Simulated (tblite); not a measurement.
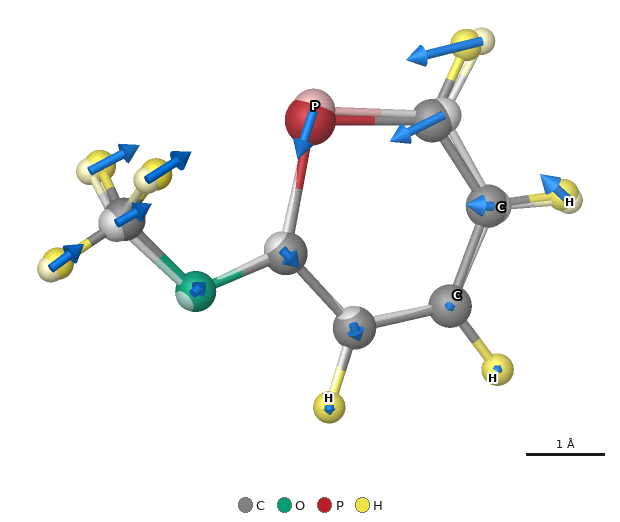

A relaxation of C₆H₇OP. The starting structure is drawn faded, the final one solid; blue arrows show the displacements, magnified 5 times. The two geometries are superimposed by the best rigid fit.

The picture is a ball-and-stick view, seen at a tilt.

Computed with tblite 0.8.0, GFN2-xTB geometry optimisation, gas phase. 

What happened in the run?

Answer. The atom that moves furthest after the best rigid fit is an H atom (0.22 Å). Largest moves by element: H 0.22 Å, C 0.16 Å, P 0.13 Å, O 0.05 Å. Some distances before and after: C–P 1.838 → 1.733 Å, C–P 1.851 → 1.755 Å, C–C 1.410 → 1.379 Å, C–O 1.431 → 1.403 Å. Bond angles that change, for instance: O–C–P 126.5° → 121.1°, C–C–H 116.5° → 119.6°, C–C–P 121.1° → 124.1°. The energy falls by 9.67 kcal/mol in 29 geometry steps. Cost: 0.16 s on 1 thread of Arm Neoverse V2 (shared host).
